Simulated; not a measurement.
# States layer by layer in eight layers of PbS(001)

The density of states of eight layers of PbS(001), projected onto the atoms of each layer (PBE, 8 × 8 k-points in the plane). Symbols along the top name the layers, the dashed line is the valence edge. The brightest or darkest 1 % of values share one colour.

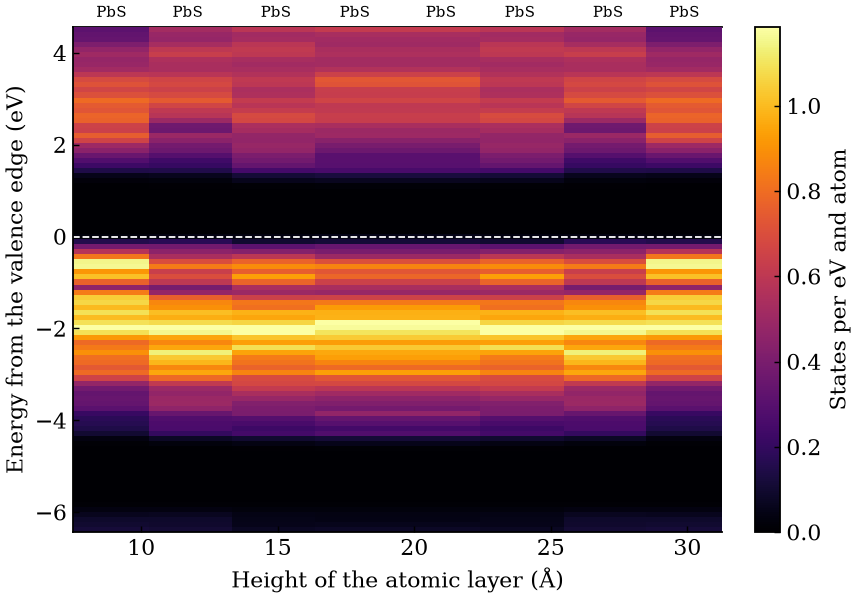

On this mesh of k-points the gap is 1.02 eV, and no layer has states in it. Only some of the empty bands were computed, so the map stops below the last of them and may lack states near its top. Spin–orbit coupling is left out.

Run time: 56 s on 4 threads of Arm Neoverse V1, shared host (SCF and DOS, PBE, PbS, 16 atoms, k-mesh 8×8×1, cutoff 420 eV).
